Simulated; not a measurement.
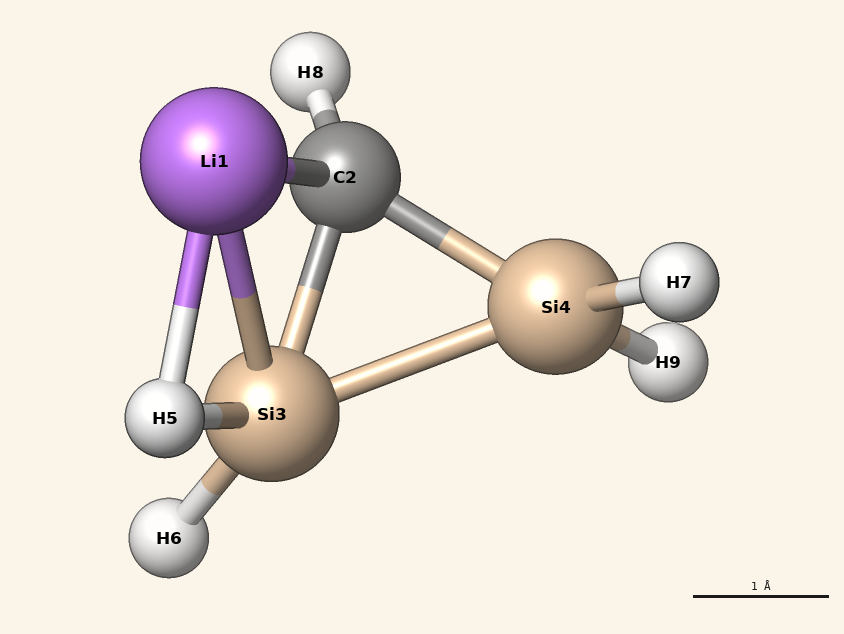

The atoms are numbered. The computed structure is the end point of a PBE-D4/def2-SVP optimisation. No frequency run is at hand to confirm it as a minimum.

Q: Which bond is the longest?

A: Li1–Si3, 2.445 Å.

Q: What is the dihedral angle Li1–Si3–Si4–C2?

A: 46° in size, that is gauche.

The run behind this (9 atoms in its input) took 51 s (wall time) on 2 threads of Intel Xeon at 2.6 GHz. The host was shared, and the program was a development build.
